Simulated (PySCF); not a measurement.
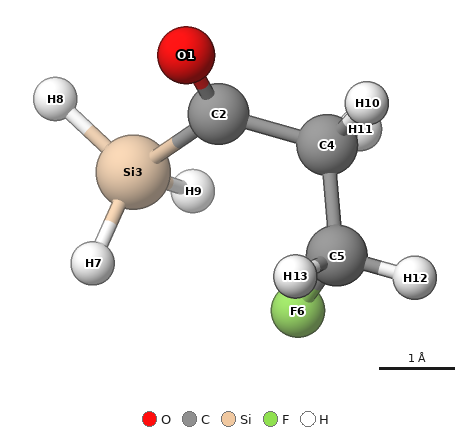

Figure 1. The structure (ball-and-stick view, seen at a tilt; atoms are numbered from 1 in the order of the input). Bond lengths as drawn: C–C 1.52 Å, C–F 1.38 Å, C–H 1.09 Å, C–O 1.21 Å, C–Si 1.93 Å and H–Si 1.46 Å.

**C₃H₇FOSi: excited-state calculation**

The run: excited-state calculation of C₃H₇FOSi, SMILES O=C([SiH3])CCF. Method and program: TDDFT PBE0/def2-SVPD, vertical, gas phase, core orbitals frozen in the response (PySCF 2.14.0).

The geometry comes from this level: GFN2-xTB. It belongs to a series of runs on one base structure; here: H2 added to a C-C multiple bond.

The input:
```
{"job": {"kind": "uv", "xc": "PBE0", "basis": "def2-SVPD", "nstates": 8, "ntriplets": 3}, "charge": 0, "multiplicity": 1}
O      0.725898    -1.283531     1.699678
C      0.534362    -0.679519     0.669901
Si     1.774376     0.667991     0.068758
C     -0.703458    -0.951076    -0.169713
C     -1.582225     0.289343    -0.246926
F     -0.939740     1.291697    -0.934918
H      1.329915     1.938398     0.633983
H      3.076069     0.275458     0.600118
H      1.763168     0.676724    -1.391119
H     -1.281088    -1.768585     0.266587
H     -0.382989    -1.225585    -1.176771
H     -2.512783     0.085376    -0.786613
H     -1.805893     0.683797     0.749306
```

The first line tells a small driver script what to run in PySCF; the rest is the geometry in Å.

Run on 1 CPU thread, shared host.

Command:
```bash
OMP_NUM_THREADS=1 python <driver script> task.json out
```

Output:
```
coarse grid: 11400 points
cycle   1  E = -582.1216455998  dE =  5.497e-01  |g| = 7.848e-01  |ddm| = 4.168e+00
cycle   2  E = -581.6826378323  dE =  4.390e-01  |g| = 1.675e+00  |ddm| = 2.569e+00
cycle   3  E = -582.2407896840  dE = -5.582e-01  |g| = 1.629e-01  |ddm| = 1.955e+00
cycle   4  E = -582.2450921194  dE = -4.302e-03  |g| = 8.202e-02  |ddm| = 2.214e-01
cycle   5  E = -582.2462348426  dE = -1.143e-03  |g| = 1.513e-02  |ddm| = 7.162e-02
cycle   6  E = -582.2462768678  dE = -4.203e-05  |g| = 5.242e-03  |ddm| = 2.077e-02
cycle   7  E = -582.2462827274  dE = -5.860e-06  |g| = 9.527e-04  |ddm| = 6.822e-03
final grid: 105968 points
cycle   8  E = -582.3287374674  dE = -1.077e-05  |g| = 1.144e-02  |ddm| = 7.821e-02
cycle   9  E = -582.3286591482  dE =  7.832e-05  |g| = 2.305e-02  |ddm| = 3.054e-02
cycle  10  E = -582.3287630777  dE = -1.039e-04  |g| = 1.860e-03  |ddm| = 2.095e-02
cycle  11  E = -582.3287638053  dE = -7.277e-07  |g| = 2.720e-04  |ddm| = 1.909e-03
cycle  12  E = -582.3287638156  dE = -1.028e-08  |g| = 1.180e-04  |ddm| = 3.776e-04
cycle  13  E = -582.3287638181  dE = -2.486e-09  |g| = 1.799e-05  |ddm| = 1.344e-04
cycle  14  E = -582.3287638182  dE = -8.254e-11  |g| = 4.138e-06  |ddm| = 4.769e-05
```

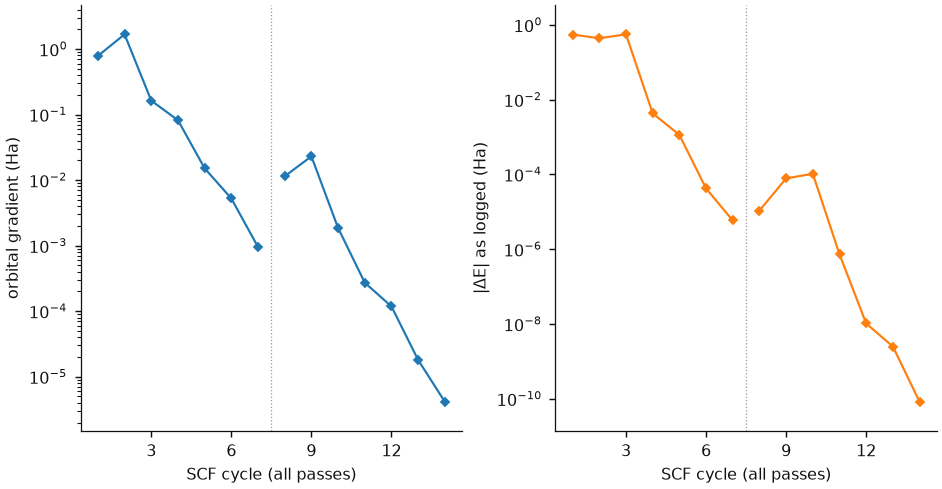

Figure 2. Convergence of the self-consistent field: orbital gradient and size of the energy change against the SCF cycle. The dotted line marks the change from a coarse to the final integration grid. The first 7 cycles use a coarse grid, the final grid takes over at cycle 8, and the field converges after 14 cycles in all.

```
converged SCF energy = -582.3287638182

Static polarisability (au): isotropic 67.799, principal 57.182 70.125 76.090

Singlet excitations
state   eV       nm        f      main configurations
  1   3.4011    364.5   0.00063   H->L 0.98
  2   6.2488    198.4   0.00174   H->L+1 0.96
  3   6.7125    184.7   0.13207   H->L+2 0.91
  4   6.9720    177.8   0.00403   H->L+3 0.50, H-1->L 0.36
  5   7.0749    175.2   0.01827   H-1->L 0.44, H->L+3 0.22, H-2->L 0.19
  6   7.2628    170.7   0.00268   H->L+5 0.78, H->L+3 0.08
  7   7.3038    169.8   0.00844   H->L+4 0.71, H-3->L 0.11
  8   7.3709    168.2   0.02262   H-3->L 0.46, H-4->L 0.19, H-2->L 0.14

Triplet excitations (Tamm-Dancoff, eV): 2.7118 5.5880 5.9982
```

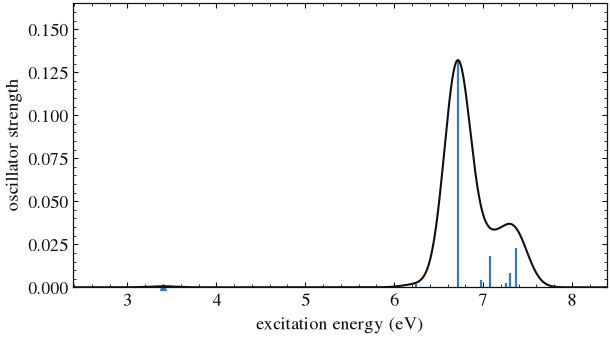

Figure 3. Computed excitations as sticks (degenerate states added up, dark ones marked on the axis), with a Gaussian envelope of 0.35 eV full width at half maximum, scaled to the tallest. Of the 8 states the lowest lies at 3.40 eV (f = 0.001); the strongest line is at 6.71 eV, or 185 nm (f = 0.132).

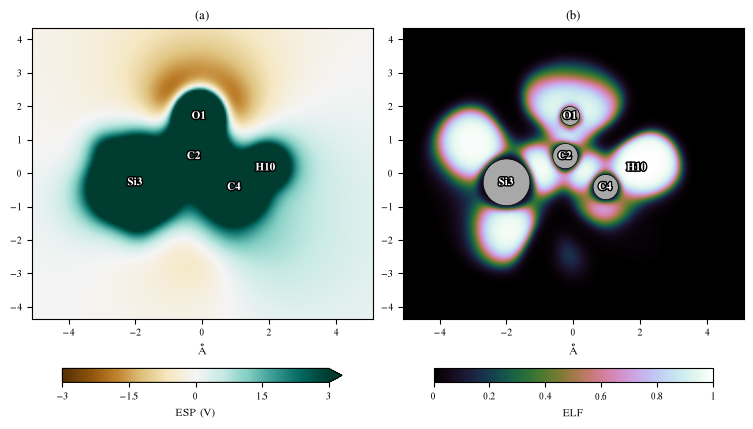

Figure 4. (a) molecular electrostatic potential; (b) ELF on the plane of atoms O1, C2 and Si3. Grey discs, where drawn, cover atomic cores. The section cuts through O, C, Si and H sites. C–O (1.21 Å): the ELF peaks at about 0.85 between the atoms; a multiple bond by its length, whose ELF region spreads away from the axis. C–Si (1.93 Å): the ELF peaks at about 1 between the atoms, as expected for localised, shared-pair bonding. C–H (1.09 Å): the ELF climbs to about 1 towards the hydrogen, as it does in any bond to H; a covalent bond by its length.

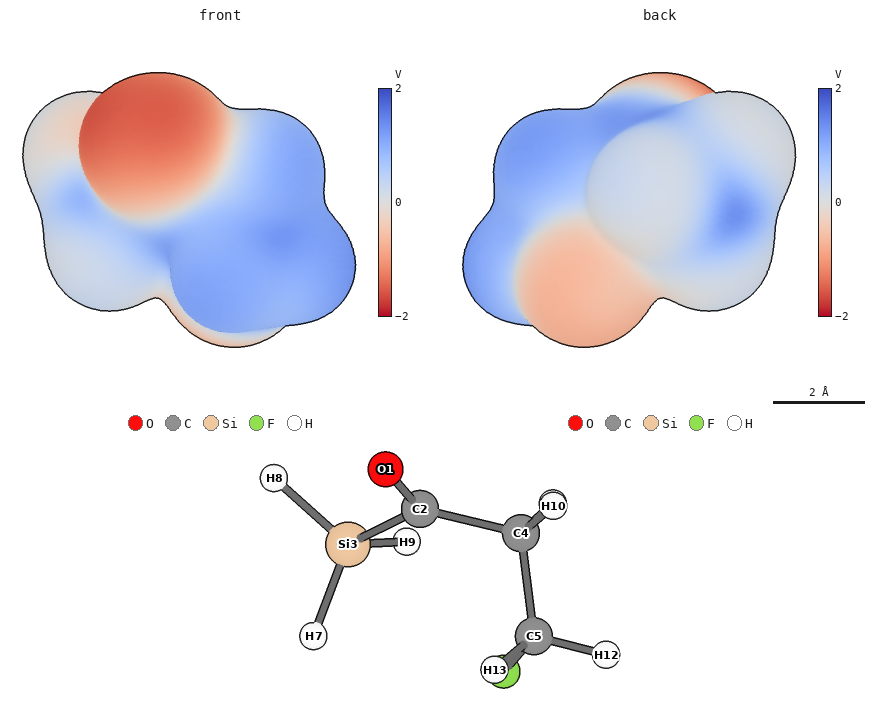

Figure 5. The molecular electrostatic potential painted on the density surface at 0.002 e/bohr³, seen at a tilt and from behind; red is negative and blue positive. The bare structure is drawn below in the same view.

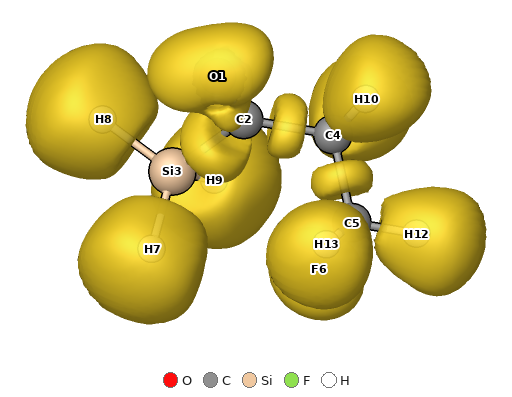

Figure 6. Isosurface of the electron localisation function at 0.75 (yellow), seen at a tilt. Only the valence region is drawn (cores and ρ < 0.01 e/Å³ removed). Values along some short contacts: C–O (1.21 Å): the ELF peaks at about 0.85 between the atoms (a multiple bond by its length, whose ELF region spreads away from the axis).

Key numbers:

| quantity | value |
| --- | --- |
| outcome | converged |
| total energy | −582.328764 hartree |
| HOMO | −6.98 eV |
| LUMO | −1.44 eV |
| dipole moment | 2.22 D |
| mean polarisability | 67.80 a.u. |
| lowest singlet excitation | 3.40 eV |
| wall time | 69 s |
| peak memory | 0.73 GiB |

Hardware used: one thread of Intel Xeon at 2.5 GHz. The machine was shared with other jobs.
